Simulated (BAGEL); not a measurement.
**SeF6 (selenium hexafluoride) at RI-MP2/def2-SVP (density fitting with cc-pvqz-jkfit)**

What is the energy change on altering one bond length of SeF6 (selenium hexafluoride) at RI-MP2/def2-SVP (density fitting with cc-pvqz-jkfit)? 

The calculation is run with BAGEL 1.2.2.

3 further runs of the same task are left out: 2 that didn't finish, 1 set aside as unsound or not needed.

## Step 1: Starting point

SeF6 has 7 atoms, charge 0, and is taken as a singlet. As SMILES, `F[Se](F)(F)(F)(F)F`. The coordinates come from a PBE0-D4/def2-TZVP relaxation.

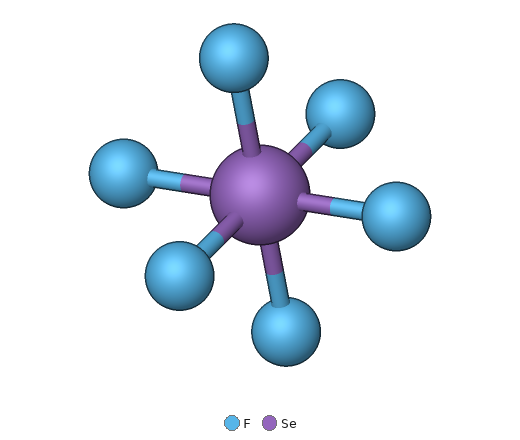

The structure, seen from a chosen angle (fluorine blue, selenium purple).

## Step 2: A single-point energy at RI-MP2/def2-SVP (density fitting with cc-pvqz-jkfit)

Contents of job.json:

```json
{ "bagel": [

{
  "title": "molecule",
  "basis": "svp",
  "df_basis": "cc-pvqz-jkfit",
  "angstrom": true,
  "geometry": [
    { "atom": "F", "xyz": [      -0.496650,      -1.587690,      -0.291300 ] },
    { "atom": "Se", "xyz": [       0.000010,      -0.000010,      -0.000010 ] },
    { "atom": "F", "xyz": [       1.393230,      -0.575520,       0.761570 ] },
    { "atom": "F", "xyz": [      -0.815150,      -0.016350,       1.479020 ] },
    { "atom": "F", "xyz": [      -1.393250,       0.575530,      -0.761490 ] },
    { "atom": "F", "xyz": [       0.496640,       1.587700,       0.291240 ] },
    { "atom": "F", "xyz": [       0.815180,       0.016330,      -1.479030 ] }
  ]
},

{
  "title": "hf"
},

{
  "title": "mp2",
  "ncore": 15
}

]}
```

Launch:

```sh
BAGEL_NUM_THREADS=1 BAGEL job.json > job.out
```

Log:

```text
* using 1 threads per process

  ===============================================================
  ===============================================================

  *** Geometry ***

  { "atom" : "F", "xyz" : [     -0.938532,     -3.000299,     -0.550477 ] },
  { "atom" : "Se", "xyz" : [      0.000019,     -0.000019,     -0.000019 ] },
  { "atom" : "F", "xyz" : [      2.632823,     -1.087575,      1.439159 ] },
  { "atom" : "F", "xyz" : [     -1.540410,     -0.030897,      2.794943 ] },
  { "atom" : "F", "xyz" : [     -2.632861,      1.087594,     -1.439008 ] },
  { "atom" : "F", "xyz" : [      0.938514,      3.000318,      0.550364 ] },
  { "atom" : "F", "xyz" : [      1.540467,      0.030859,     -2.794962 ] },

  Number of auxiliary basis functions:      854

  Since a DF basis is specified, we compute 2- and 3-index integrals:
    o Being stored without compression. Storage requirement is 0.092 GB

  Number of basis functions:      116
  Number of electrons      :       88

    * METHOD: MOLECULE                             1.46

  *** RHF ***

  === Nuclear Repulsion ===
   828.7044397819

      * DIIS with orbital gradients will be used.

  === RHF iteration (svp) ===
      0      -2995.00840638          0.02351578           0.70
      1      -2995.30793864          0.01604253           0.70
      2      -2995.52700285          0.00085348           0.70
      3      -2995.52812520          0.00033425           0.70
      4      -2995.52828545          0.00004998           0.70
      5      -2995.52829163          0.00001058           0.71
      6      -2995.52829184          0.00000255           0.70
      7      -2995.52829185          0.00000035           0.70
      8      -2995.52829185          0.00000007           0.70
      9      -2995.52829185          0.00000003           0.70
     10      -2995.52829185          0.00000000           0.70
    * SCF iteration converged.

    * Permanent dipole moment:
           (   -0.000054,     0.000063,     0.000069) a.u.

    * METHOD: HF                                   8.60

  *** RHF ***

  === Nuclear Repulsion ===
   828.7044397819

      * DIIS with orbital gradients will be used.

  === RHF iteration (svp) ===
      0      -2995.52829185          0.00000000           0.70
    * SCF iteration converged.

    * Permanent dipole moment:
           (   -0.000054,     0.000063,     0.000069) a.u.

  === DF-MP2 calculation ===

    * freezing 15 orbitals
    * 3-index integral transformation done
    * assembly done

      MP2 correlation energy:   -1.3978289388      0.58

      MP2 total energy:       -2996.9261207859

    * METHOD: MP2                                  2.00

  ===============================================================
```

Wall time 12 s (1 thread of Arm Neoverse N1, shared host); peak memory 0.32 GiB.

## Step 3: The distorted shape

Contents of input.json:

```json
{ "bagel": [

{
  "title": "molecule",
  "basis": "svp",
  "df_basis": "cc-pvqz-jkfit",
  "angstrom": "true",
  "geometry": [
    { "atom": "F", "xyz": [       1.175256,      -2.278336,       0.622473 ] },
    { "atom": "Se", "xyz": [       1.671916,      -0.690656,       0.913763 ] },
    { "atom": "F", "xyz": [       3.065136,      -1.266166,       1.675343 ] },
    { "atom": "F", "xyz": [       0.856756,      -0.706996,       2.392793 ] },
    { "atom": "F", "xyz": [      -1.393250,       0.575530,      -0.761490 ] },
    { "atom": "F", "xyz": [       2.168546,       0.897054,       1.205013 ] },
    { "atom": "F", "xyz": [       2.487086,      -0.674316,      -0.565257 ] }
  ]
},

{
  "title": "hf"
},

{
  "title": "mp2",
  "ncore": 15
}

]}
```

Launch:

```sh
BAGEL_NUM_THREADS=1 BAGEL input.json > input.out
```

Log:

```text
* using 1 threads per process

  ===============================================================
  ===============================================================

  *** Geometry ***

  { "atom" : "F", "xyz" : [      2.220912,     -4.305431,      1.176303 ] },
  { "atom" : "Se", "xyz" : [      3.159463,     -1.305151,      1.726762 ] },
  { "atom" : "F", "xyz" : [      5.792268,     -2.392707,      3.165939 ] },
  { "atom" : "F", "xyz" : [      1.619034,     -1.336029,      4.521723 ] },
  { "atom" : "F", "xyz" : [     -2.632861,      1.087594,     -1.439008 ] },
  { "atom" : "F", "xyz" : [      4.097958,      1.695186,      2.277145 ] },
  { "atom" : "F", "xyz" : [      4.699911,     -1.274273,     -1.068181 ] },

  Number of auxiliary basis functions:      854

  Since a DF basis is specified, we compute 2- and 3-index integrals:
    o Being stored without compression. Storage requirement is 0.092 GB

  Number of basis functions:      116
  Number of electrons      :       88

    * METHOD: MOLECULE                             1.46

  *** RHF ***

  === Nuclear Repulsion ===
   741.8715313342

      * DIIS with orbital gradients will be used.

  === RHF iteration (svp) ===
      0      -2994.46185999          0.02532622           0.70
      1      -2989.29264043          0.03661712           0.70
      2      -2994.75121959          0.01587324           0.70
      3      -2995.01074749          0.00946387           0.70
      4      -2995.15136290          0.00200634           0.70
      5      -2995.18931052          0.00159873           0.70
      6      -2995.19831751          0.00116183           0.70
      7      -2995.19160019          0.00376256           0.70
      8      -2995.21095101          0.00055718           0.70
      9      -2995.21146399          0.00009274           0.70
     10      -2995.21147609          0.00003997           0.70
     11      -2995.21147876          0.00001046           0.70
     12      -2995.21147901          0.00000511           0.70
     13      -2995.21147908          0.00000236           0.70
     14      -2995.21147909          0.00000069           0.70
     15      -2995.21147909          0.00000044           0.70
     16      -2995.21147909          0.00000016           0.70
     17      -2995.21147909          0.00000008           0.71
     18      -2995.21147909          0.00000003           0.70
     19      -2995.21147909          0.00000001           0.70
     20      -2995.21147909          0.00000001           0.70
    * SCF iteration converged.

    * Permanent dipole moment:
           (   -1.572166,     0.649478,    -0.859195) a.u.

    * METHOD: HF                                  15.62

  *** RHF ***

  === Nuclear Repulsion ===
   741.8715313342

      * DIIS with orbital gradients will be used.

  === RHF iteration (svp) ===
      0      -2995.21147909          0.00000001           0.70
      1      -2995.21147909          0.00000002           0.70
      2      -2995.21147909          0.00000001           0.71
    * SCF iteration converged.

    * Permanent dipole moment:
           (   -1.572167,     0.649478,    -0.859196) a.u.

  === DF-MP2 calculation ===

    * freezing 15 orbitals
    * 3-index integral transformation done
    * assembly done

      MP2 correlation energy:   -1.5444211870      0.58

      MP2 total energy:       -2996.7559002753

    * METHOD: MP2                                  3.42

  ===============================================================
```

It took 21 s on 1 thread of Arm Neoverse N1, shared host; peak memory 0.32 GiB.

## Step 4: Outcome

Level: RI-MP2/def2-SVP (density fitting with cc-pvqz-jkfit), 15 core orbitals frozen.

```
                                                          quantity           value
                                         first shape: total energy  -2996.92612 Eh
         first shape: correlation energy (15 core orbitals frozen)     -1397.8 mEh
                                     distorted shape: total energy  -2996.75590 Eh
     distorted shape: correlation energy (15 core orbitals frozen)     -1544.4 mEh
energy change with the Se2–F5 bond stretched from 1.689 to 3.716 Å        4.632 eV
```

In words: One bond (distorted shape) is far stretched, which a spin-restricted single reference describes badly; perturbation theory on it can break down and give far too much correlation. With the Se2–F5 bond stretched from 1.689 to 3.716 Å the energy rises by 4.63 eV (107 kcal/mol). The first shape isn't relaxed at this level, so the change isn't measured from a minimum. A restricted reference can't describe the breaking bond well at this length.
